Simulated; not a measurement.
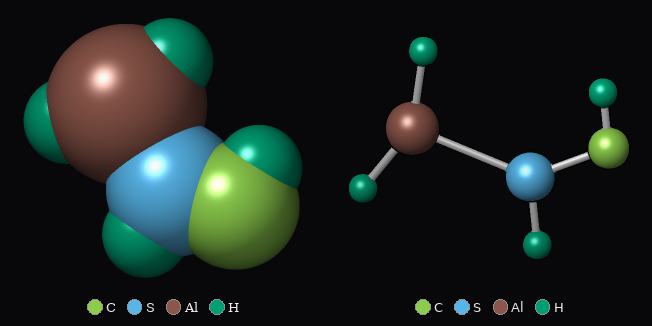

The same structure drawn twice, from different directions.

State: charge +1, singlet. The computed structure is the end point of a PBE0-D4/def2-TZVP optimisation. No frequency run is at hand to confirm it as a minimum.

Q: Which formula does it have?

A: CH₄AlS⁺, 7 atoms: 1 carbon, 4 hydrogen, 1 aluminium and 1 sulfur.

Q: How many atoms are distinct by symmetry?

A: 7: 1 C, 1 S, 1 Al, 1 H, 1 H, 1 H, 1 H.

Run time: the PBE0-D4/def2-TZVP run behind this (7 atoms in its input) took 18 s (wall time) on 2 threads of Arm Neoverse V2. The host was shared with other jobs. The program was a development build.
